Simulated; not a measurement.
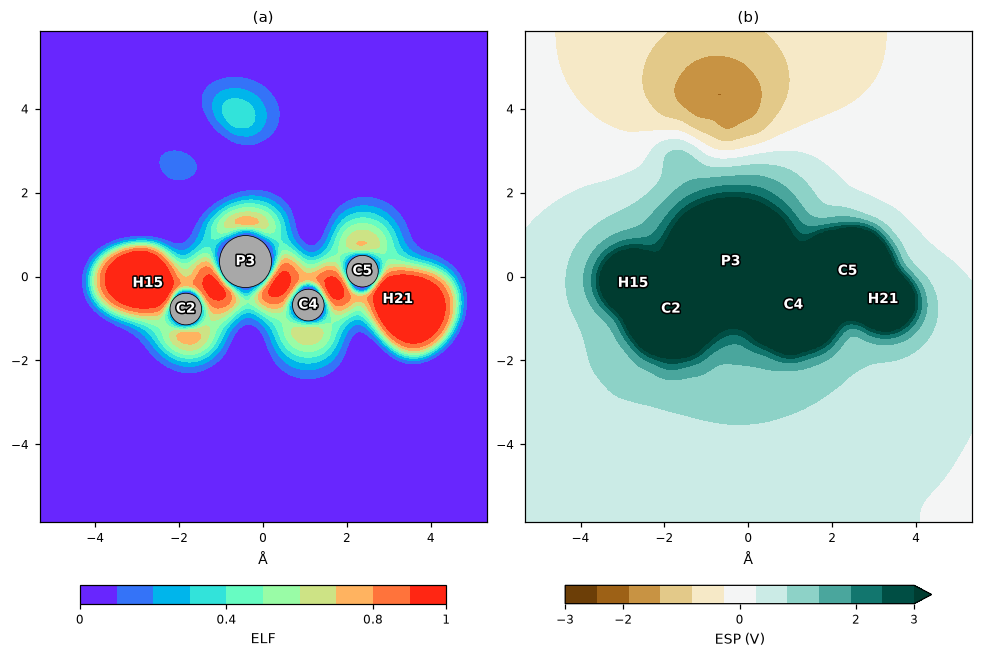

Figure 1: C6H15F3InP. (a) ELF; (b) electrostatic potential on the plane of atoms C4, C5 and H21. Grey discs cover the atomic cores in the ELF map.

Geometry: PBE0-D4/def2-TZVP; core potentials replace the inner electrons of In.

Theory: RKS PBE0-D4/def2-TZVPP.

```xyz
26

C     1.5706    2.2540    0.5576
C     0.6889    1.2102    1.2303
P    -0.0645    0.0418    0.0549
C    -1.2786    0.9855   -0.9197
C    -1.9553    0.1551   -2.0022
C    -1.0059   -1.1636    1.0423
C    -0.1196   -2.0832    1.8717
In    1.6990   -1.0985   -1.4401
F     1.0055   -0.8434   -3.2614
F     1.7004   -2.9647   -0.8232
F     3.3527   -0.1101   -1.0512
H     1.0017    2.8836   -0.1295
H     2.0101    2.9091    1.3118
H     2.3846    1.7810    0.0031
H     1.2805    0.6088    1.9260
H    -0.1202    1.6707    1.8080
H    -0.7317    1.8184   -1.3701
H    -2.0052    1.4155   -0.2214
H    -1.2208   -0.2486   -2.7031
H    -2.5256   -0.6748   -1.5799
H    -2.6537    0.7777   -2.5642
H    -1.7115   -0.6046    1.6670
H    -1.5968   -1.7489    0.3325
H    -0.7372   -2.7942    2.4234
H     0.5628   -2.6500    1.2339
H     0.4699   -1.5271    2.6035
```

**What does the map show?**

The section cuts through C, P and H sites.
C–C (1.52 Å): the ELF peaks at about 0.95 between the atoms; a shared electron pair.
C–P (1.82 Å): the ELF peaks at about 0.95 between the atoms, as expected for a shared electron pair.
C–H (1.09 Å): the ELF climbs to about 1 towards the hydrogen, as it does in any bond to H; a covalent bond by its length.
Outside the dense part of the molecule the potential is most negative (−1.9 V) near F10, which lies off the plane.

Cost: the PBE0-D4/def2-TZVPP single point behind this (26 atoms in its input) needed 2.6 s (wall time) on one NVIDIA H100 GPU, with 11 threads of AMD EPYC 7R13. The command was `dft run in.yaml --threads 11 --pin off --events-out ev --progress --plain --max-ram 174080MiB --backend cuda --devices 0, --max-vram 75GiB`. The host was shared, so the time is rough. The program was a development build.
